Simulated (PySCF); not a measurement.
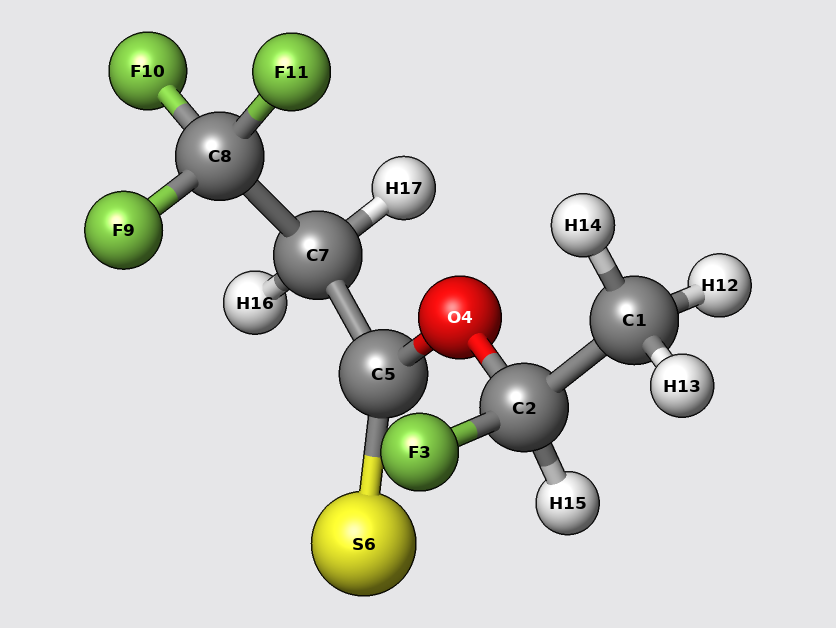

Every bond is drawn as one stick. The computed structure is the end point of a PBE0-D3(BJ)/def2-SVP optimisation. No frequency run is at hand to confirm it as a minimum. Computed with PBE0/pcSseg-1 in chloroform (IEF-PCM) (PySCF 2.14.0).

List the Mayer bond orders of C1–C2, C2–F3, C2–O4, O4–C5, C5–S6, C5–C7, C7–C8, C8–F9, C8–F10, C8–F11 (bonds between heavy atoms, one of each equivalent set).

| bond | Mayer order | length (Å) |
| --- | --- | --- |
| C1–C2 | 1.06 | 1.499 |
| C2–F3 | 0.93 | 1.356 |
| C2–O4 | 0.85 | 1.412 |
| O4–C5 | 1.11 | 1.334 |
| C5–S6 | 1.79 | 1.626 |
| C5–C7 | 0.96 | 1.504 |
| C7–C8 | 1.01 | 1.517 |
| C8–F9 | 1.01 | 1.333 |
| C8–F10 | 1.00 | 1.336 |
| C8–F11 | 1.02 | 1.332 |

Timing: the PBE0/pcSseg-1 NMR shielding run behind this (17 atoms in its input) took 46 s on one thread (processor not recorded).
